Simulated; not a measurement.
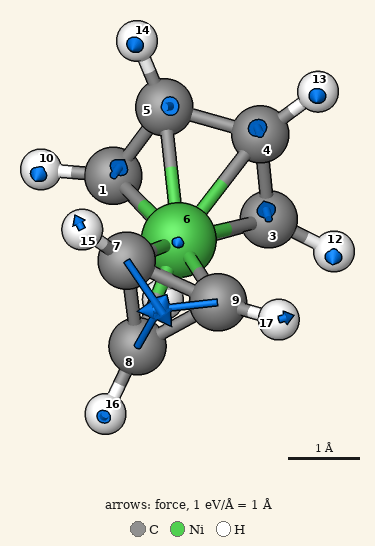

Starting geometry of C₈H₈Ni with the computed forces as blue arrows. The picture is a ball-and-stick view, seen from a free direction.

The start comes from GFN2-xTB.

Computed with RKS PBE0-D4/def2-TZVP.

Input file:
```yaml
crystal:
  periodic: [false, false, false]
  atoms:
    - {symbol: C, position_ang: [0.418770, -0.391920, -1.715100]}
    - {symbol: C, position_ang: [1.196900, -1.123560, -0.776370]}
    - {symbol: C, position_ang: [1.796460, -0.196230, 0.115000]}
    - {symbol: C, position_ang: [1.400720, 1.113180, -0.280940]}
    - {symbol: C, position_ang: [0.556650, 0.991490, -1.415070]}
    - {symbol: Ni, position_ang: [-0.295480, -0.021290, 0.225610]}
    - {symbol: C, position_ang: [-2.077680, 0.362250, 0.731750]}
    - {symbol: C, position_ang: [-1.661680, -0.943160, 1.155490]}
    - {symbol: C, position_ang: [-1.205020, 0.219560, 1.863760]}
    - {symbol: H, position_ang: [-0.032390, -0.798200, -2.608080]}
    - {symbol: H, position_ang: [1.419820, -2.178250, -0.830970]}
    - {symbol: H, position_ang: [2.559030, -0.427530, 0.843560]}
    - {symbol: H, position_ang: [1.813710, 2.035230, 0.099610]}
    - {symbol: H, position_ang: [0.213230, 1.806250, -2.034220]}
    - {symbol: H, position_ang: [-2.957650, 0.892300, 0.424360]}
    - {symbol: H, position_ang: [-2.060160, -1.922350, 1.335720]}
    - {symbol: H, position_ang: [-1.085220, 0.582220, 2.865890]}
basis:
  gaussian: {orbitals: def2-TZVP}
hamiltonian: {xc: pbe0, dispersion: d4}
relax: {f_tol: 0.005, max_steps: 150}
```

Command:
```bash
dft run in.yaml --threads 4 --pin off --events-out ev --progress --plain --max-ram 66560MiB --backend cuda --devices 0, --max-vram 37GiB
```

### What follows when this structure is relaxed?

It isn't relaxed: the largest force vector, on C atoms, is 1.18 eV/Å. The final displacements follow the starting forces only in part (cosine between the two patterns 0.47). The largest move after the best rigid fit is that of H11, 0.11 Å. Largest moves by element: H 0.11 Å, C 0.05 Å, Ni 0.02 Å. Some distances before and after: C1–Ni6 2.101 → 2.122 Å, C7–C9 1.436 → 1.418 Å, C7–C8 1.434 → 1.417 Å, C2–Ni6 2.109 → 2.124 Å. Among the angles between lasting bonds that change: Ni6–C3–H12 133.2° → 124.7°, Ni6–C2–H11 132.9° → 124.4°, Ni6–C8–H16 142.7° → 137.2°. After 7 geometry steps the energy has fallen by 0.183 eV. Largest force component: 1.1 eV/Å at the start, 0.0013 eV/Å at the end. The run took about 22 s of wall time on a shared GPU.

Hardware used: one NVIDIA H100 GPU, with 4 threads of AMD EPYC 7R13. The host and GPU were shared, and the program was a development build.
